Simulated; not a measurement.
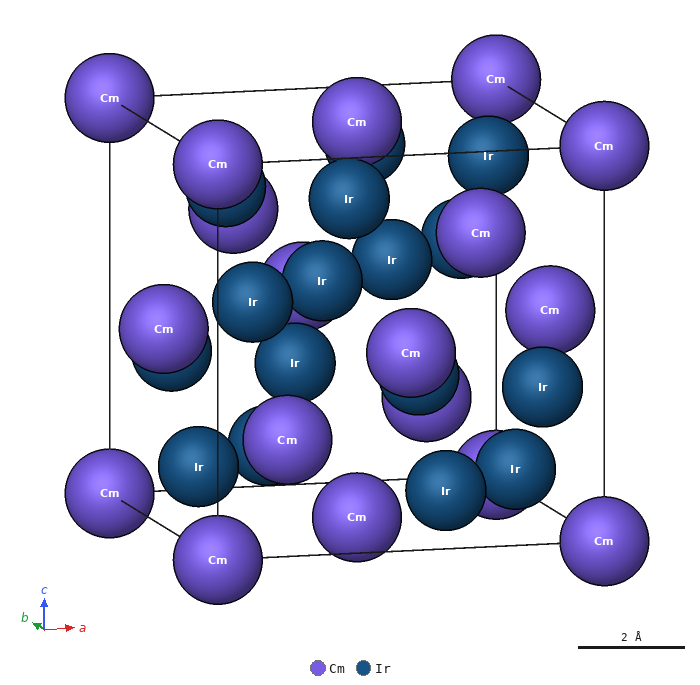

Shown here is a spheres-only view of the crystal, taken slightly off an axis. The edges of the conventional unit cell are marked.

The cell measures a = 7.626 Å, b = 7.626 Å, c = 7.626 Å, α = 90.00°, β = 90.00°, γ = 90.00°.

The composition is CmIr$_{2}$.

Q: What are the crystal system and the lattice centring?

A: Face-centred cubic.

Q: Space group?

A: Fd-3m (No. 227), with Cm on 8a and Ir on 16d.

Q: Which textbook structure type do you recognise?

A: Cubic Laves phase (C15, MgCu₂ type).

The cell started as a structure type known for this compound. Earlier steps of the study, as a rule a relaxation of our own, may have changed the cell and positions, so they can lie some per cent off the listed ones. It was the input of a calculation with the program.

Time and hardware: a run of the PBE single point with spin-orbit coupling behind this (6 atoms in its input) took 3.4 min of wall time on 4 threads of Arm Neoverse V2, with a peak memory of 2.3 GiB. The host was shared, and the program was a development build.
